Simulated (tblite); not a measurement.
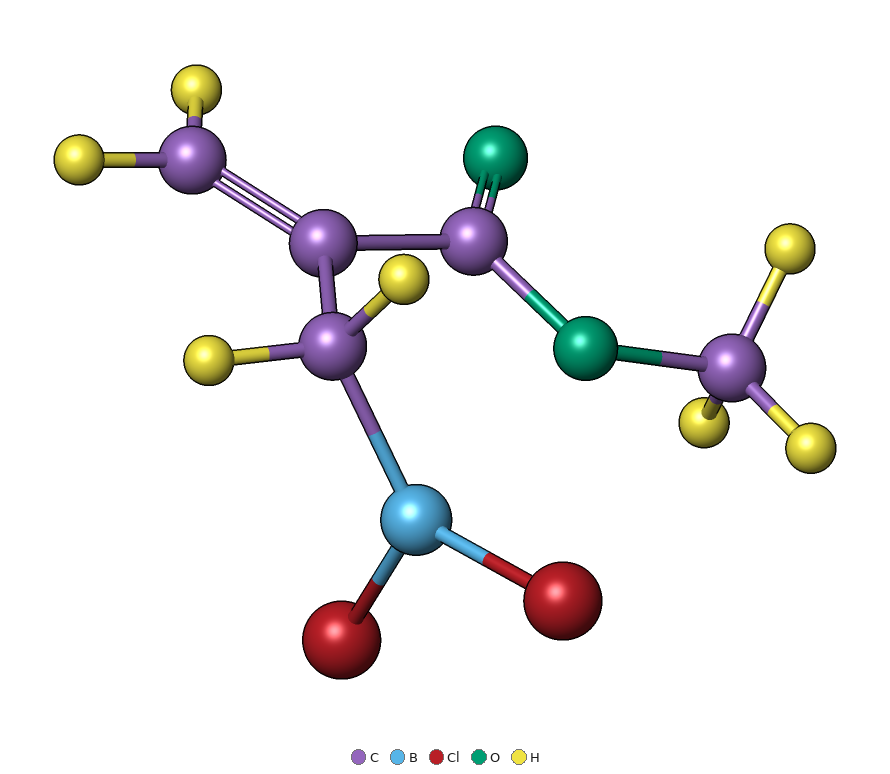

Source: calculation with tblite.

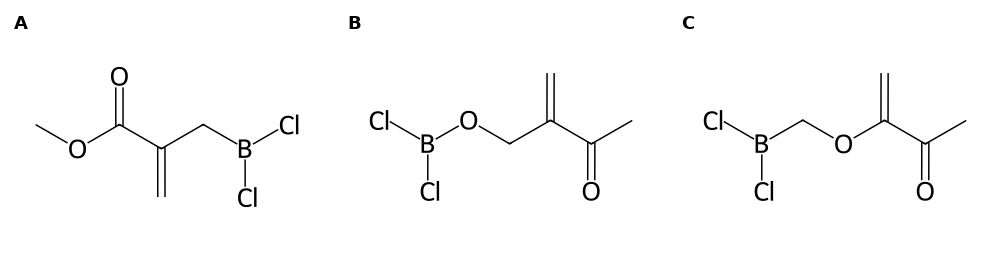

### The first picture shows one of the molecules drawn in the second. Which?

A, `C=C(CB(Cl)Cl)C(=O)OC`.

Timing: 3 timed runs behind this (inputs of 17 atoms) took 0.78 to 0.82 s of wall time each, on one thread of Arm Neoverse V1. The hosts were shared with other jobs.
